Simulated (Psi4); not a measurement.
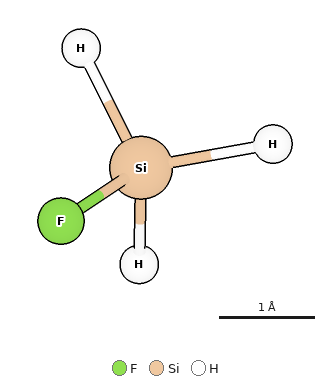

*The structure as given in the input (ball-and-stick view, seen at a tilt).*

Bond lengths as drawn: F–Si 1.60 Å and H–Si 1.48 Å.

Run report: SiH₃F, single-point calculation

The run: single-point calculation of SiH₃F, SMILES F[SiH3]. Method and program: B3LYP/def2-SVP, RKS (Psi4 1.11).

The geometry comes from this level: PBE0-D4/def2-TZVP.

Input (input.in)
```
memory 1600 MB

molecule molecule1 {
  0 1
  F     -1.274600     0.162800     0.858000
  Si     0.043300    -0.019300    -0.030700
  H     -0.367800    -0.192600    -1.443700
  H      0.768600    -1.217900     0.451600
  H      0.880500     1.193400     0.123400
  units angstrom
  symmetry c1
}

set globals {
  basis def2-SVP
  reference rks
  scf_type df
  guess core
}

result, w = energy("b3lyp", return_wfn=True)
```

Run on 1 thread of AMD EPYC (Zen 3), 64 GiB of memory available, shared host.

Launched with:
```bash
psi4 -i input.in -o input.out -n 1
```

Log
```
Psi4 1.11 release

   => Loading Basis Set <=

    Name: DEF2-SVP
    Role: ORBITAL
    Keyword: BASIS

         ---------------------------------------------------------
                                   SCF
                              RKS Reference
                        1 Threads,   1525 MiB Core
         ---------------------------------------------------------

  ==> Geometry <==

    Molecular point group: c1
    Full point group: C1

    Geometry (in Angstrom), charge = 0, multiplicity = 1:

       Center              X                  Y                   Z               Mass
    ------------   -----------------  -----------------  -----------------  -----------------
         F           -0.840336868553     0.116115153274     0.566668222700    18.998403162730
         SI           0.477563131447    -0.065984846726    -0.322031777300    27.976926534650
         H            0.066463131447    -0.239284846726    -1.735031777300     1.007825032230
         H            1.202863131447    -1.264584846726     0.160268222700     1.007825032230
         H            1.314763131447     1.146715153274    -0.167931777300     1.007825032230

  Running in c1 symmetry.

  Rotational constants: A =      2.81841  B =      0.47522  C =      0.47522 [cm^-1]
  Rotational constants: A =  84493.72043  B =  14246.69768  C =  14246.59312 [MHz]
  Nuclear repulsion =   63.042807224251995

  Charge       = 0
  Multiplicity = 1
  Electrons    = 26
  Nalpha       = 13
  Nbeta        = 13

  ==> Algorithm <==

  SCF Algorithm Type is DF.
  DIIS enabled.
  MOM disabled.
  Fractional occupation disabled.
  Guess Type is CORE.
  Energy threshold   = 1.00e-06
  Density threshold  = 1.00e-06
  Integral threshold = 1.00e-12

  ==> Primary Basis <==

  Basis Set: DEF2-SVP
    Blend: DEF2-SVP
    Number of shells: 23
    Number of basis functions: 47
    Number of Cartesian functions: 49
    Spherical Harmonics?: true
    Max angular momentum: 2

  ==> DFT Potential <==

   => LibXC <=

    Version 7.1.2

   => Composite Functional: B3LYP <=

    B3LYP Hyb-GGA Exchange-Correlation Functional

    Deriv               =              1
    GGA                 =           TRUE
    Meta                =          FALSE

    Exchange Hybrid     =           TRUE
    MP2 Hybrid          =          FALSE

   => Exchange Functionals <=

    0.0800   Slater exchange
    0.7200         Becke 88

   => Exact (HF) Exchange <=

    0.2000               HF

   => Correlation Functionals <=

    0.1900   Vosko, Wilk & Nusair (VWN5_RPA)
    0.8100   Lee, Yang & Parr

   => LibXC Density Thresholds  <==

    XC_HYB_GGA_XC_B3LYP:  1.00E-15

   => Molecular Quadrature <=

    Radial Scheme          =       TREUTLER
    Pruning Scheme         =           NONE
    Nuclear Scheme         =       TREUTLER

    Blocking Scheme        =         OCTREE
    BS radius alpha        =              1
    Pruning alpha          =              1
    Radial Points          =             75
    Spherical Points       =            302
    Total Points           =         109134
    Total Blocks           =            869
    Max Points             =            256
    Max Functions          =             47
    Weights Tolerance      =       1.00E-15

   => Loading Basis Set <=

    Name: (DEF2-SVP AUX)
    Role: JKFIT
    Keyword: DF_BASIS_SCF

  ==> Integral Setup <==

  DFHelper Memory: AOs need 0.005 GiB; user supplied 0.985 GiB.
  SCF_SUBTYPE=INCORE selected. In-core MEM_DF algorithm will be used.
  Using in-core AOs.

  ==> MemDFJK: Density-Fitted J/K Matrices <==

    J tasked:                   Yes
    K tasked:                   Yes
    wK tasked:                   No
    Memory [MiB]:              1008
    Algorithm:                 Core
    Schwarz Cutoff:           1E-12
    Mask sparsity (%):       0.0905
    Fitting Condition:        1E-10

   => Auxiliary Basis Set <=

  Basis Set: (DEF2-SVP AUX)
    Blend: DEF2-UNIVERSAL-JKFIT
    Number of shells: 81
    Number of basis functions: 259
    Number of Cartesian functions: 308
    Spherical Harmonics?: true
    Max angular momentum: 4

  Cached 100.0% of DFT collocation blocks in 0.133 [GiB].

  Minimum eigenvalue in the overlap matrix is 1.8540446049E-02.
  Reciprocal condition number of the overlap matrix is 4.6610280211E-03.
    Using symmetric orthogonalization.

  ==> Pre-Iterations <==

  SCF Guess: Core (One-Electron) Hamiltonian.

   -------------------------------------------------------
    Irrep   Nso     Nmo     Nalpha   Nbeta   Ndocc  Nsocc
   -------------------------------------------------------
     A         47      47      13      13      13       0
   -------------------------------------------------------
    Total      47      47      13      13      13       0
   -------------------------------------------------------

  ==> Iterations <==

                           Total Energy        Delta E     RMS |[F,P]|

   @DF-RKS iter   1:  -377.66497429072399   -3.77665e+02   7.71552e-02 DIIS/ADIIS
   @DF-RKS iter   2:  -364.48637398904066    1.31786e+01   5.04913e-02 DIIS/ADIIS
   @DF-RKS iter   3:  -386.85856861114524   -2.23722e+01   6.02380e-02 DIIS/ADIIS
   @DF-RKS iter   4:  -390.48172213269572   -3.62315e+00   2.36082e-02 DIIS/ADIIS
   @DF-RKS iter   5:  -390.87295295718798   -3.91231e-01   1.23175e-02 DIIS/ADIIS
   @DF-RKS iter   6:  -391.01658705481128   -1.43634e-01   3.08136e-03 DIIS/ADIIS
   @DF-RKS iter   7:  -391.02684853676783   -1.02615e-02   1.71901e-03 DIIS/ADIIS
   @DF-RKS iter   8:  -391.02860318340532   -1.75465e-03   8.15926e-04 DIIS/ADIIS
   @DF-RKS iter   9:  -391.02908047946966   -4.77296e-04   6.10438e-05 DIIS
   @DF-RKS iter  10:  -391.02908346345197   -2.98398e-06   6.48640e-06 DIIS
   @DF-RKS iter  11:  -391.02908349813038   -3.46784e-08   4.20313e-07 DIIS
  Energy and wave function converged.

  ==> Post-Iterations <==

   Electrons on quadrature grid:
      Ntotal   =   25.9999945639 ; deviation = -5.436e-06

    Orbital Energies [Eh]
    ---------------------

    Doubly Occupied:

       1A    -66.157109     2A    -24.673048     3A     -5.323668
       4A     -3.687920     5A     -3.684141     6A     -3.684141
       7A     -1.161883     8A     -0.562975     9A     -0.452927
      10A     -0.444451    11A     -0.444448    12A     -0.347233
      13A     -0.347220

    Virtual:

      14A      0.008512    15A      0.073017    16A      0.073032
      17A      0.086690    18A      0.192764    19A      0.296274
      20A      0.296285    21A      0.441246    22A      0.446424
      23A      0.446431    24A      0.499168    25A      0.499177
      26A      0.555192    27A      0.835939    28A      0.877801
      29A      0.877853    30A      1.232048    31A      1.232051
      32A      1.247774    33A      1.356540    34A      1.502714
      35A      1.536636    36A      1.536660    37A      1.708308
      38A      1.708332    39A      1.759408    40A      1.977155
      41A      2.168746    42A      2.168809    43A      3.080236
      44A      3.080262    45A      3.163806    46A      3.163812
      47A      3.540275

    Final Occupation by Irrep:
              A
    DOCC [    13 ]
    NA   [    13 ]
    NB   [    13 ]

  @DF-RKS Final Energy:  -391.02908349813038

   => Energetics <=

    Nuclear Repulsion Energy =             63.0428072242519946
    One-Electron Energy =                -667.4494693591332179
    Two-Electron Energy =                 239.6353654350255056
    DFT Exchange-Correlation Energy =     -26.2577867982746262
    Empirical Dispersion Energy =           0.0000000000000000
    VV10 Nonlocal Energy =                  0.0000000000000000
    Total Energy =                       -391.0290834981303760

Computation Completed

Properties will be evaluated at   0.000000,   0.000000,   0.000000 [a0]

Properties computed using the SCF density matrix

 Multipole Moments:

 ------------------------------------------------------------------------------------
     Multipole            Electronic (a.u.)      Nuclear  (a.u.)        Total (a.u.)
 ------------------------------------------------------------------------------------

 L = 1.  Multiply by 2.5417464519 to convert [e a0] to [Debye]
 Dipole X            :         -2.8088256            3.2256518            0.4168262
 Dipole Y            :          0.3882589           -0.4457978           -0.0575389
 Dipole Z            :          1.8943374           -2.1753133           -0.2809759
 Magnitude           :                                                    0.5059667

 ------------------------------------------------------------------------------------

	total time  =          4 seconds =       0.07 minutes

    Psi4 run time: 0:00:04.12
```

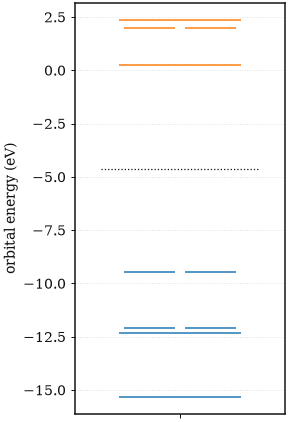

*Orbital energies near the frontier; the dotted line parts filled from empty levels, and levels within 0.02 eV of each other stand side by side.*

Highest filled −9.45 eV, lowest empty 0.23 eV, 9.68 eV apart.

Results in brief

```json
{"quantity": "outcome", "value": "converged"}
{"quantity": "total energy", "value": "−391.029083 hartree"}
{"quantity": "basis functions", "value": "47"}
{"quantity": "HOMO", "value": "−9.45 eV"}
{"quantity": "LUMO", "value": "0.23 eV"}
{"quantity": "dipole moment", "value": "1.29 D"}
{"quantity": "wall time", "value": "6.3 s"}
{"quantity": "peak memory", "value": "0.33 GiB"}
```
